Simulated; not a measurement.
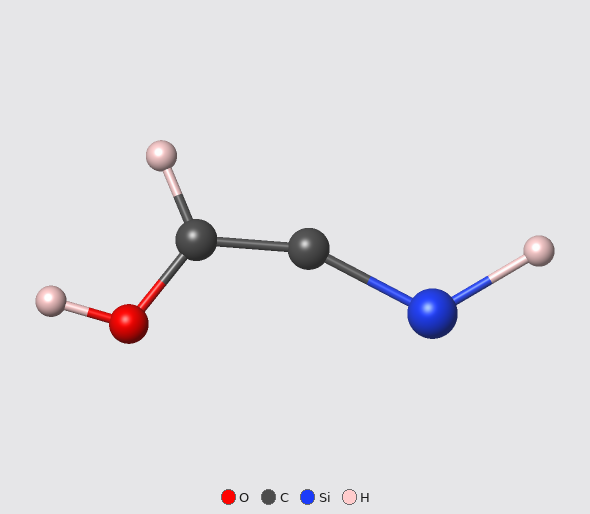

The structure as it stands in the input.

The calculation was set up as follows.

```yaml
crystal:
  periodic: [false, false, false]
  atoms:
    - {symbol: O, position_ang: [-0.956023, 1.593679, 0.573370]}
    - {symbol: C, position_ang: [0.045048, 0.550099, 0.707757]}
    - {symbol: C, position_ang: [0.261241, -0.554574, -0.296615]}
    - {symbol: Si, position_ang: [-0.038456, -1.539101, -1.861126]}
    - {symbol: H, position_ang: [-0.943693, 2.288879, 1.407165]}
    - {symbol: H, position_ang: [0.772516, 0.548910, 1.695280]}
    - {symbol: H, position_ang: [0.859367, -2.887891, -2.225830]}
basis:
  gaussian: {orbitals: def2-SVP}
total_charge: 1
hamiltonian: {xc: pbe, dispersion: d4}
relax: {f_tol: 0.03, max_steps: 250}
```

Command:

```sh
dft run in.yaml --threads 2 --pin off --events-out ev --progress --plain --max-ram 4352MiB
```

Result (its end):

```
829 factors; their error is unknown
mean field -12021.97980598 eV, -441.7996090793 hartree, gradient 2.2e-5 eV, S^2 0.000000; 1 other end points of the search recorded, 0 dependent functions left out
the calculation of the forces begins
reference -12021.97983699 eV, -441.7996102188 hartree; 18, 18 occupied and 57, 57 virtual orbitals, 829 factors
Total energy: -12022.09085661 eV, -441.8036901146 hartree
Atom 0 at    -0.866785     1.441644     0.516002 Å, force     0.001964    -0.005373    -0.003651 eV/Å
Atom 1 at     0.035610     0.502165     0.638585 Å, force     0.000204    -0.002903    -0.003139 eV/Å
Atom 2 at     0.240143    -0.502503    -0.264127 Å, force    -0.001937     0.001610    -0.000763 eV/Å
Atom 3 at    -0.029990    -1.394016    -1.679129 Å, force     0.001718    -0.000612     0.001658 eV/Å
Atom 4 at    -0.849269     2.067231     1.275051 Å, force    -0.000929     0.005389     0.005064 eV/Å
Atom 5 at     0.696584     0.500814     1.535530 Å, force    -0.000158     0.001024     0.001009 eV/Å
Atom 6 at     0.773708    -2.615334    -2.021913 Å, force    -0.000862     0.000865    -0.000178 eV/Å
Dipole moment:     0.127230    -0.068732     0.092176 e Å
```

Cost: the calculation behind this (7 atoms in its input) took 8 s of wall time on 2 threads of Arm Neoverse V1. The host was shared with other jobs. The program was a development build.
